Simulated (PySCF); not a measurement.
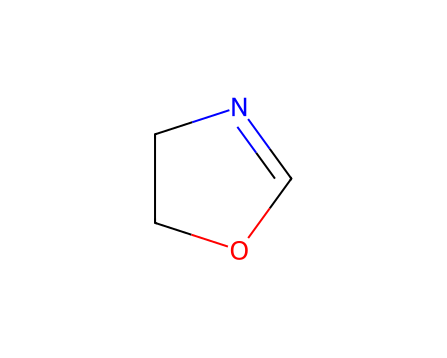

(Drawn from a calculation with PySCF.)

2D structure.

**Write the SMILES.**

C1=NCCO1

**What is the molecular formula?**

C3H5NO.

**An optimisation with PBE0-D3(BJ)/def2-SVP gave a structure of which point group?**

Cs.

Run time: the PBE0-D3(BJ)/def2-SVP geometry optimisation behind this (10 atoms in its input) took 32 s of wall time on one thread of Arm Neoverse V1, with a peak memory of 0.39 GiB. The host was shared, so the time is rough.
